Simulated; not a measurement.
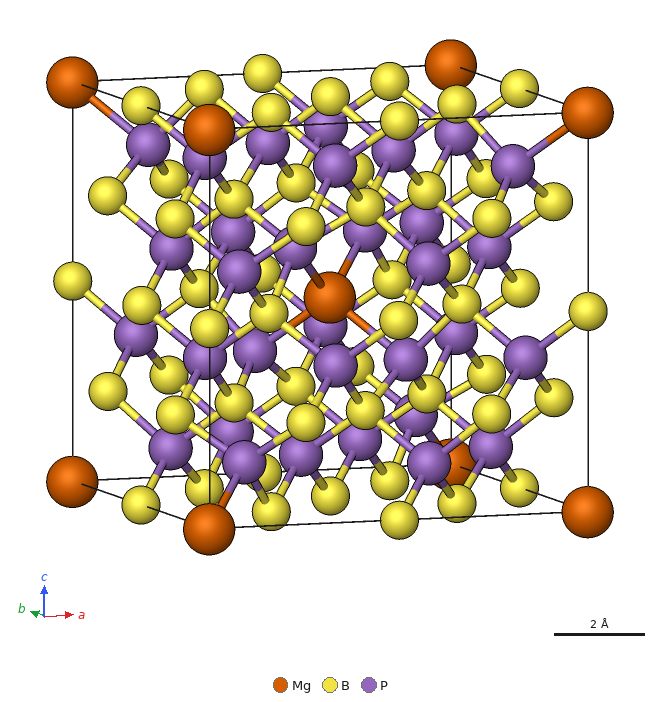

**Figure 1.** The input geometry (ball-and-stick view of the cell of the calculation, seen slightly off an axis). Near neighbours in the crystal (not all of them lie inside the picture): Mg has 4 P at 2.27 to 2.28 Å; B has 4 P at 1.92 to 1.96 Å; P has 3 B at 1.92 Å and 1 Mg at 2.27 to 2.28 Å; P has 4 B at 1.92 to 1.96 Å.

# Mg2B30P32: single-point calculation

Mg2B30P32 (defect cell, 64 atoms in the cell), computed with DFT, r2SCAN, PAW, plane waves.

**Input**
```yaml
crystal:
  lattice:
    - [9.040378, 0.000000, 0.000000]
    - [0.000000, 9.040378, 0.000000]
    - [0.000000, 0.000000, 9.040378]
  atoms:
    - { symbol: Mg, position: [0.997426, 0.997122, 0.998428] }
    - { symbol: Mg, position: [0.497140, 0.497829, 0.497808] }
    - { symbol: B, position: [0.999432, 0.999478, 0.500738] }
    - { symbol: B, position: [0.999423, 0.501045, 0.999237] }
    - { symbol: B, position: [0.001019, 0.499449, 0.499322] }
    - { symbol: B, position: [0.500996, 0.999511, 0.999217] }
    - { symbol: B, position: [0.499417, 0.001038, 0.499366] }
    - { symbol: B, position: [0.499447, 0.499394, 0.000694] }
    - { symbol: B, position: [0.254506, 0.254517, 0.000833] }
    - { symbol: B, position: [0.245014, 0.245002, 0.499116] }
    - { symbol: B, position: [0.254984, 0.745201, 0.000282] }
    - { symbol: B, position: [0.245175, 0.754948, 0.500423] }
    - { symbol: B, position: [0.745237, 0.254862, 0.000382] }
    - { symbol: B, position: [0.754916, 0.245246, 0.500377] }
    - { symbol: B, position: [0.744914, 0.744949, 0.999066] }
    - { symbol: B, position: [0.754470, 0.754464, 0.500904] }
    - { symbol: B, position: [0.254441, 0.001200, 0.254227] }
    - { symbol: B, position: [0.254765, 0.000778, 0.745055] }
    - { symbol: B, position: [0.244978, 0.499436, 0.244730] }
    - { symbol: B, position: [0.245373, 0.500769, 0.754583] }
    - { symbol: B, position: [0.745237, 0.000818, 0.254686] }
    - { symbol: B, position: [0.745053, 0.999466, 0.744788] }
    - { symbol: B, position: [0.754740, 0.500779, 0.245116] }
    - { symbol: B, position: [0.754416, 0.501141, 0.754239] }
    - { symbol: B, position: [0.001166, 0.254491, 0.254232] }
    - { symbol: B, position: [0.000678, 0.254838, 0.745054] }
    - { symbol: B, position: [0.000818, 0.745301, 0.254612] }
    - { symbol: B, position: [0.999475, 0.745013, 0.744724] }
    - { symbol: B, position: [0.499449, 0.245080, 0.244821] }
    - { symbol: B, position: [0.500861, 0.245317, 0.754559] }
    - { symbol: B, position: [0.500677, 0.754903, 0.244993] }
    - { symbol: B, position: [0.501159, 0.754445, 0.754219] }
    - { symbol: P, position: [0.142949, 0.142978, 0.142598] }
    - { symbol: P, position: [0.122054, 0.122098, 0.623632] }
    - { symbol: P, position: [0.122156, 0.623820, 0.121837] }
    - { symbol: P, position: [0.123842, 0.622139, 0.621891] }
    - { symbol: P, position: [0.623764, 0.122188, 0.121911] }
    - { symbol: P, position: [0.622219, 0.123813, 0.621916] }
    - { symbol: P, position: [0.621994, 0.622048, 0.123601] }
    - { symbol: P, position: [0.642889, 0.642853, 0.642651] }
    - { symbol: P, position: [0.377397, 0.377418, 0.123868] }
    - { symbol: P, position: [0.352936, 0.352850, 0.646111] }
    - { symbol: P, position: [0.375511, 0.878430, 0.122308] }
    - { symbol: P, position: [0.378324, 0.875490, 0.622417] }
    - { symbol: P, position: [0.878293, 0.375521, 0.122388] }
    - { symbol: P, position: [0.875496, 0.378359, 0.622406] }
    - { symbol: P, position: [0.852591, 0.852668, 0.146330] }
    - { symbol: P, position: [0.877398, 0.877406, 0.623887] }
    - { symbol: P, position: [0.377456, 0.124035, 0.377188] }
    - { symbol: P, position: [0.375516, 0.122577, 0.878112] }
    - { symbol: P, position: [0.353153, 0.646081, 0.352996] }
    - { symbol: P, position: [0.378505, 0.622537, 0.875361] }
    - { symbol: P, position: [0.878444, 0.122606, 0.375430] }
    - { symbol: P, position: [0.853588, 0.145677, 0.853333] }
    - { symbol: P, position: [0.875543, 0.622509, 0.378216] }
    - { symbol: P, position: [0.877401, 0.624057, 0.877106] }
    - { symbol: P, position: [0.124045, 0.377442, 0.377205] }
    - { symbol: P, position: [0.122526, 0.375536, 0.878159] }
    - { symbol: P, position: [0.122578, 0.878449, 0.375427] }
    - { symbol: P, position: [0.145822, 0.853372, 0.853199] }
    - { symbol: P, position: [0.645776, 0.353402, 0.353354] }
    - { symbol: P, position: [0.622596, 0.378382, 0.875389] }
    - { symbol: P, position: [0.622440, 0.875534, 0.378269] }
    - { symbol: P, position: [0.624037, 0.877438, 0.877137] }
  symmetry: { detect: false }
kpoints:
  mp_grid: { grid: [1, 1, 1], shift: [0.25, 0.25, 0.25] }
hamiltonian:
  xc: r2scan
scf:
  occupations: { method: fermi_dirac, width: 0.01 }
output:
  forces: true
  eigenvalues: true
  populations: true
  eigenstates: { kpoints: [[0.25, 0.25, 0.25]], e_range: [-6.0, 6.0], localisation: true }
```

Machine: 8 threads of AMD EPYC, 14 GiB of memory available, shared host.

Run as:
```bash
dft run in.yaml --threads 8 --pin off --max-ram 13300MiB --runs-dir r --events-out ev --progress --plain
```

**What the program printed**
```
Pseudopotentials: kind: paw
Functional definition: r2SCAN
  parameter k0 = 0.174
  parameter k1 = 0.065
  parameter a1 = 4.9479
  exchange = r2scan_x(k0 = k0, k1 = k1, a1 = a1)
  correlation = r2scan_c
Crystal: 64 atoms, lattice volume = 738.856 Å³
Basis set: ecut = 500 eV, 18805 PW (Γ), exchange–correlation on 288×288×288 points (64 copies of the dense FFT grid, shifted against one another)
Bands: 199, of which v1, the nominal top of the filled ones, is band 135 counted from 1 (134 counted from 0)
Symmetry: 1 space group operations
k-points: 1
Non-local potential: Mg, projectors of the file, l = 0: 3, l = 1: 2, l = 2: 1
Non-local potential: B, projectors of the file, l = 0: 2, l = 1: 2, l = 2: 1
Non-local potential: P, projectors of the file, l = 0: 2, l = 1: 2, l = 2: 2
PAW form: soft (Blöchl's): semilocal exchange-correlation on the pseudo side does not see the compensation charge
PAW frozen core: Mg, regenerated for the run's functional (the file was generated under x = pbe(κ = 0.804, μ = 0.2195149727645171), c = pbe(β = 0.06672455060314922))
PAW frozen core: B, regenerated for the run's functional (the file was generated under x = pbe(κ = 0.804, μ = 0.2195149727645171), c = pbe(β = 0.06672455060314922))
PAW frozen core: P, regenerated for the run's functional (the file was generated under x = pbe(κ = 0.804, μ = 0.2195149727645171), c = pbe(β = 0.06672455060314922))
PAW one-centre angular grid: Mg, 302 points (default); XC on 224 Gauss nodes
PAW one-centre angular grid: B, 302 points (default); XC on 160 Gauss nodes
PAW one-centre angular grid: P, 302 points (default); XC on 160 Gauss nodes
Initial density: superposition of atomic densities (neutral atoms: chi_scale 0, normalization atom), corrected by the library's trained network
Initial wavefunctions: pseudopotential atomic-orbital guess
Functional: x = r2scan, c = r2scan; τ floored in thin density (d = 2e-4 eV/Å³)
SCF iter   1: F=—  HF=-32863.345513 eV  |F-HF|=—  |Δ(HF+E_count)|=         —  Δρ=6.56e-3  dr2=7.69e-1  dr2_τ=4.36e0  ethr=1.77e-3  ⟨swp⟩=8.0  Hψ=1002  notcnv=0  defer=22
preconditioner: auto → Kerker (q_TF=auto, 2.307 Å⁻¹)  [metal: Δε(μ)=0.013 eV  Ē_g=11.400 eV  σ=0.010 eV  W_gap=0.32  n_scr=170 (ndim 8)  ℏωp=21.8 eV  f_vac=0.000  D(μ)=90.02/eV (n_scr^D=1308)]
SCF iter   2: F=—  HF=-32864.491043 eV  |F-HF|=—  |Δ(HF+E_count)|=    1.15e0  Δρ=4.47e-3  dr2=3.54e-1  dr2_τ=2.14e-3  ethr=2.85e-4  ⟨swp⟩=2.0  Hψ=326  notcnv=0  defer=57
SCF iter   3: F=—  HF=-32864.451701 eV  |F-HF|=—  |Δ(HF+E_count)|=   3.93e-2  Δρ=4.04e-3  dr2=2.88e-1  dr2_τ=6.98e-3  ethr=1.31e-4  ⟨swp⟩=3.0  Hψ=214  notcnv=0  defer=57
preconditioner: auto → Resta (q_TF=auto, 2.307 Å⁻¹)  ε∞=4.7  [insulator: Δε(μ)=0.041 eV  Ē_g=11.391 eV  σ=0.010 eV  W_gap=0.78  n_scr=170 (ndim 8)  ℏωp=21.8 eV  f_vac=0.000  D(μ)=39.77/eV (n_scr^D=388)  ε∞_Penn≈4.7]
SCF iter   4: F=—  HF=-32864.425662 eV  |F-HF|=—  |Δ(HF+E_count)|=   2.60e-2  Δρ=9.42e-4  dr2=9.41e-3  dr2_τ=5.48e-4  ethr=1.07e-4  ⟨swp⟩=2.0  Hψ=149  notcnv=0  defer=57
SCF iter   5: F=—  HF=-32864.426181 eV  |F-HF|=—  |Δ(HF+E_count)|=   5.19e-4  Δρ=3.70e-4  dr2=1.30e-3  dr2_τ=6.56e-5  ethr=3.48e-6  ⟨swp⟩=2.0  Hψ=209  notcnv=0  defer=57
SCF iter   6: F=—  HF=-32864.426412 eV  |F-HF|=—  |Δ(HF+E_count)|=   2.31e-4  Δρ=2.86e-4  dr2=1.48e-3  dr2_τ=2.13e-5  ethr=4.81e-7  ⟨swp⟩=2.0  Hψ=218  notcnv=0  defer=57
SCF iter   7: F=—  HF=-32864.426396 eV  |F-HF|=—  |Δ(HF+E_count)|=   1.62e-5  Δρ=2.16e-4  dr2=8.26e-4  dr2_τ=1.44e-5  ethr=4.81e-7  ⟨swp⟩=2.0  Hψ=145  notcnv=0  defer=57
SCF iter   8: F=—  HF=-32864.426310 eV  |F-HF|=—  |Δ(HF+E_count)|=   8.56e-5  Δρ=8.17e-5  dr2=1.06e-4  dr2_τ=6.41e-7  ethr=3.06e-7  ⟨swp⟩=1.0  Hψ=142  notcnv=0  defer=57
SCF iter   9: F=—  HF=-32864.426362 eV  |F-HF|=—  |Δ(HF+E_count)|=   5.20e-5  Δρ=1.35e-5  dr2=2.71e-6  dr2_τ=4.13e-8  ethr=3.94e-8  ⟨swp⟩=1.0  Hψ=142  notcnv=0  defer=57
SCF iter  10: F=—  HF=-32864.426850 eV  |F-HF|=—  |Δ(HF+E_count)|=   4.88e-4  Δρ=3.91e-6  dr2=1.77e-7  dr2_τ=4.17e-9  ethr=1.00e-9  ⟨swp⟩=2.0  Hψ=258  notcnv=0  defer=57
SCF iter  11: F=-32864.426850 eV  HF=-32864.426850 eV  |F-HF|=1.29e-8  |Δ(HF+E_count)|=   7.20e-9  Δρ=1.16e-6  dr2=1.86e-8  dr2_τ=3.10e-10  ethr=3.70e-11  ⟨swp⟩=14.0  Hψ=1186  notcnv=0
SCF 1 converged in 11 iterations: F = -32864.426850 eV  dr2 = 1.86e-8
  greatest PAW one-centre occupation: 1.000 electrons in one spin orbital (limit 2), on the Mg atom at site 0 (counted from 0), in its partial waves of l = 0
```

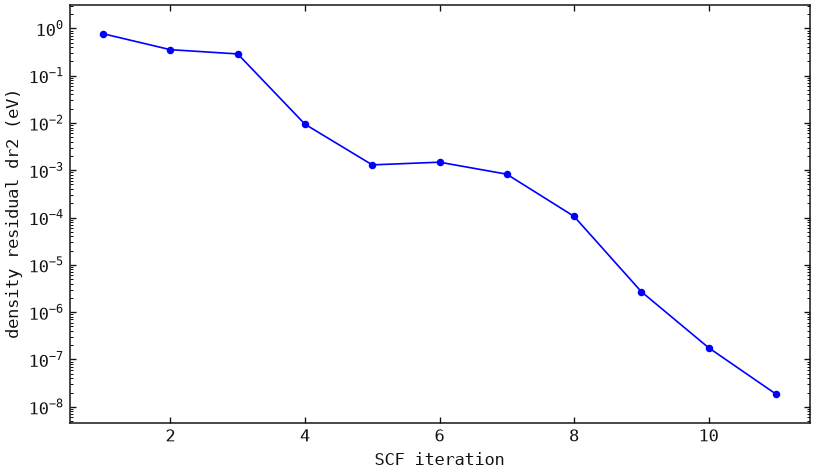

**Figure 2.** Convergence of the self-consistent field: density residual dr2 against the SCF iteration. The residual falls almost steadily, with no more than small rises.

```
NSCF: frozen V_eff on 1 k-points
SCF converged after 11 iterations
Free energy (F): -32864.426850 eV
Harris-Foulkes:  -32864.426850 eV  (|F-HF|=1.29e-8)
Internal energy: -32864.399261 eV  (E = F + TS)
E sigma→0 (E₀):  -32864.413055 eV
Entropy (-TS):   -0.027590 eV (-0.431 meV/atom)
Fermi energy:    9.802729 eV
--- Per-component energies (eV) ---
  E_band       = 35.591284
  E_kinetic    = 4006.537174
  E_local      = -5461.057138  (includes V_loc(G=0)·N_el)
  E_nonlocal   = 1597.339308
  E_hartree    = 1817.538007
  E_xc         = -2928.638704
  E_vxc        = -3488.130530  (∫ρ·V_xc dr)
  E_paw        = -21418.791490  (= ΣΔE_a)
  E_vpaw       = -414.786645  (= ΣTr[D̂ρ^β])
  E_aug_tail   = -0.000035  (compensation charges beyond the density's cutoff)
  E_vtau       = 160.613754  (kinetic-family band-sum trace: ∫τ·v_τ [+ j·A + Jᵃ·Aᵃ] dr)
  E_ewald      = -10473.813755
  E_core_change = -3.512627  (= ΣΔE_core)
  E_smearing   = -0.027590  (= −TS)
  E_closure    = 0.000000  (closes the sum)
  Σ components = -32864.426850   (vs F -32864.426850, Δ=0.00e0)
--- Forces (eV/Å), atoms counted from 1 ---
  atom   1  Mg     0.00351901     0.01245495    -0.03036047
  atom   2  Mg     0.01331502    -0.00946238    -0.01409025
  atom   3  B      0.00742711     0.00621746    -0.00216965
  atom   4  B      0.00685590     0.00956572     0.00768535
  atom   5  B      0.00843240     0.00717444     0.00395247
  atom   6  B      0.01082193     0.00910750     0.00709285
  atom   7  B      0.01185241     0.00951043     0.00314207
  atom   8  B      0.00881017     0.00905824     0.00062448
  atom   9  B      0.01111322     0.01184158     0.05476808
  atom  10  B      0.00439228     0.00481081     0.06060042
  atom  11  B     -0.00032687     0.01147602    -0.05079930
  atom  12  B      0.00944378     0.00610206    -0.05684802
  atom  13  B      0.01099896     0.00500353    -0.05687137
  atom  14  B      0.00589169     0.00810774    -0.05321415
  atom  15  B      0.00728460     0.00757697     0.06070049
  atom  16  B      0.01260809     0.01307573     0.05450153
  atom  17  B      0.01326731     0.05466993     0.00973008
  atom  18  B      0.00332941    -0.04769628     0.01141082
  atom  19  B      0.00113055     0.06261328     0.00006631
  atom  20  B      0.01230243    -0.04546100    -0.00394146
  atom  21  B      0.01467947    -0.04588091    -0.00558452
  atom  22  B      0.00625074     0.05846522     0.00165318
  atom  23  B      0.00500752    -0.05130016     0.00768705
  atom  24  B      0.01262926     0.05448099     0.00952389
  atom  25  B      0.05463020     0.01030354     0.00863398
  atom  26  B     -0.04162285     0.00221152     0.00996967
  atom  27  B     -0.04792666     0.01451830    -0.00313909
  atom  28  B      0.05545232     0.00482615     0.00456833
  atom  29  B      0.05862300    -0.00047239    -0.00111513
  atom  30  B     -0.04820615     0.01495436    -0.00252710
  atom  31  B     -0.04578639     0.00500358     0.00851824
  atom  32  B      0.05796388     0.01144465     0.01053642
  atom  33  P     -0.14299672    -0.14062653    -0.12126619
  atom  34  P     -0.00924304    -0.00823351    -0.04369673
  atom  35  P     -0.00699751    -0.05220815    -0.00587159
  atom  36  P     -0.05127468    -0.00515172    -0.00288695
  atom  37  P     -0.04464815    -0.00673620    -0.00564394
  atom  38  P     -0.00767300    -0.05133668    -0.00398403
  atom  39  P     -0.00595573    -0.00877439    -0.03822452
  atom  40  P     -0.13921667    -0.13675760    -0.13390338
  atom  41  P     -0.00320803    -0.00521671    -0.04583267
  atom  42  P      0.13171821     0.13344837    -0.12409711
  atom  43  P      0.02778604    -0.00966903    -0.01285608
  atom  44  P     -0.01169968     0.03317394    -0.01082374
  atom  45  P     -0.00655105     0.03009482    -0.01089732
  atom  46  P      0.02873876    -0.00812253    -0.01271709
  atom  47  P      0.13323690     0.13149080    -0.11632893
  atom  48  P     -0.00244153    -0.00323575    -0.05108645
  atom  49  P     -0.01091099    -0.04768826    -0.00508762
  atom  50  P      0.02897957    -0.01553713    -0.00404038
  atom  51  P      0.13390842    -0.13226141     0.14146368
  atom  52  P     -0.01349367    -0.01358457     0.04139723
  atom  53  P     -0.00882620    -0.01637470     0.03268183
  atom  54  P      0.12569960    -0.12831018     0.15055150
  atom  55  P      0.02465741    -0.01137326    -0.00871130
  atom  56  P     -0.00251706    -0.05289725     0.00118594
  atom  57  P     -0.05027270    -0.00583204    -0.00931736
  atom  58  P     -0.01524027     0.02613005    -0.00499080
  atom  59  P     -0.02079635    -0.00241354     0.03638888
  atom  60  P     -0.12539890     0.13188446     0.14427848
  atom  61  P     -0.12972337     0.13958104     0.13959413
  atom  62  P     -0.01040057    -0.01034515     0.04200660
  atom  63  P     -0.00756196     0.02365843    -0.01032974
  atom  64  P     -0.05195430    -0.00098063    -0.00161890
  max |Σ_I F_I| component: 1.13e-4 eV/Å
--- Band table (eV) ---
  k-point 0: bands = ["-67.3864", "-67.3848", "-32.5141", "-32.5124", "-32.5114", "-32.5099", "-32.5003", "-32.4987", "-6.5982", "-5.9367", "-5.9311", "-5.5594", "-5.1821", "-5.1762", "-4.7869", "-4.4154", "-4.4092", "-4.3820", "-3.8612", "-3.8335", "-3.8254", "-3.7306", "-3.5014", "-3.4997", "-3.2236", "-3.2231", "-3.1362", "-3.0333", "-2.6861", "-2.6823", "-2.2334", "-2.1406", "-2.1373", "-2.0562", "-2.0528", "-2.0308", "-1.7659", "-1.7578", "-1.6068", "-1.2892",
      "0.3470", "0.3662", "0.3683", "0.7432", "0.7486", "0.8516", "0.8538", "0.9065", "1.1142", "1.1149", "1.1159", "1.1187", "1.1263", "1.4436", "1.7445", "1.8144", "1.8217", "1.8238", "2.1796", "2.1802", "2.6889", "2.9028", "3.1471", "3.3326", "3.3362", "3.4568", "3.4580", "3.4818", "3.4844", "3.5553", "3.6538", "3.6815", "3.6846", "3.7927", "3.7957", "4.1291", "4.3482", "4.3486", "4.4886", "4.5249",
      "4.6160", "4.6873", "4.6915", "4.7400", "4.7472", "4.7871", "5.0839", "5.0848", "5.2756", "5.2758", "5.4061", "5.4071", "5.4090", "5.4503", "5.6884", "5.6954", "5.6979", "5.7224", "5.7233", "5.8743", "5.9910", "6.0935", "6.0985", "6.2373", "6.2389", "6.3740", "6.3986", "6.4014", "6.4022", "6.4032", "6.4133", "6.5394", "6.6577", "6.6611", "7.0343", "7.1510", "7.2178", "7.2181", "7.3567", "7.3578",
      "7.4544", "7.5229", "7.5405", "7.5439", "7.8290", "7.8319", "7.8451", "8.2214", "8.5661", "8.5687", "8.8289", "8.9409", "9.2088", "9.2091", "9.8011", "9.8044", "11.4881", "11.4885", "11.6320", "12.0701", "12.0925", "12.0935", "12.8248", "12.8267", "12.8628", "12.8658", "12.9069", "13.0201", "13.0211", "13.1536", "13.1719", "13.1936", "13.2008", "13.3225", "13.3792", "13.5828", "13.5847", "13.7290", "13.7549", "13.7629",
      "13.8114", "13.8403", "13.8869", "13.8873", "14.0412", "14.0438", "14.2351", "14.2366", "14.2739", "14.3427", "14.3440", "14.4329", "14.4744", "14.4768", "14.7664", "14.8583", "14.8620", "15.0228", "15.1384", "15.2444", "15.2525", "15.2897", "15.2940", "15.4029", "15.4044", "15.4496", "15.5609", "15.5642", "15.6129", "15.6704", "15.6714", "15.7543", "15.7550", "15.8208", "15.8760", "15.8767", "15.8853", "15.8946", "16.0930"]
--- Löwdin populations: 64 sites ---
  site symbol       q [e]
     0     Mg      8.5574
     1     Mg      8.5574
     2      B      3.7537
     3      B      3.7522
     4      B      3.7525
     5      B      3.7525
     6      B      3.7525
     7      B      3.7538
     8      B      3.7044
     9      B      3.7075
    10      B      3.6986
    11      B      3.6989
    12      B      3.6984
    13      B      3.6987
    14      B      3.7075
    15      B      3.7043
    16      B      3.7046
    17      B      3.6980
    18      B      3.7073
    19      B      3.6985
    20      B      3.6982
    21      B      3.7073
    22      B      3.6979
    23      B      3.7047
    24      B      3.7044
    25      B      3.6981
    26      B      3.6984
    27      B      3.7073
    28      B      3.7073
    29      B      3.6985
    30      B      3.6982
    31      B      3.7048
    32      P      4.8227
    33      P      4.2030
    34      P      4.2043
    35      P      4.2039
    36      P      4.2043
    37      P      4.2039
    38      P      4.2031
    39      P      4.8225
    40      P      4.2061
    41      P      4.7540
    42      P      4.2053
    43      P      4.2050
    44      P      4.2055
    45      P      4.2051
    46      P      4.7545
    47      P      4.2062
    48      P      4.2060
    49      P      4.2042
    50      P      4.7644
    51      P      4.2045
    52      P      4.2049
    53      P      4.7644
    54      P      4.2043
    55      P      4.2061
    56      P      4.2061
    57      P      4.2045
    58      P      4.2046
    59      P      4.7635
    60      P      4.7631
    61      P      4.2044
    62      P      4.2047
    63      P      4.2060
  spilling = 0.008856 (of n_electrons = 270.000000)
```

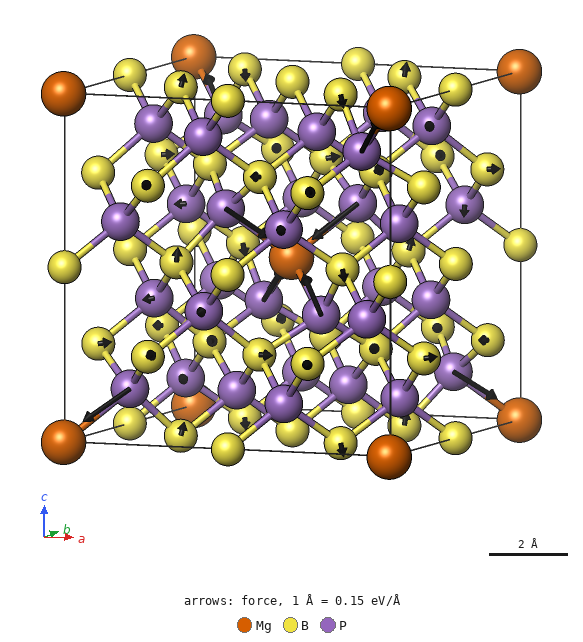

**Figure 3.** Forces on the atoms as black arrows (ball-and-stick view of the cell of the calculation, seen slightly off an axis); the smallest are left out. The largest act on P40, P51, P61 (0.24 eV/Å); P33, P54, P60 (0.23 eV/Å); P42, P47 (0.22 eV/Å). Atoms are counted from 1 in the order of the input and aren't labelled in the picture. 

**Key numbers**

- outcome: converged
- electrons treated: 270
- free energy: −32864.4269 eV
- Fermi energy: 9.803 eV
- largest force (length of the vector): 0.237 eV/Å
- wall time: 23 s (CPU time 2.8 min)
- peak memory: 2.6 GiB

**Remarks**

The k-point mesh is coarse for a cell of this size, so the results may not be converged.
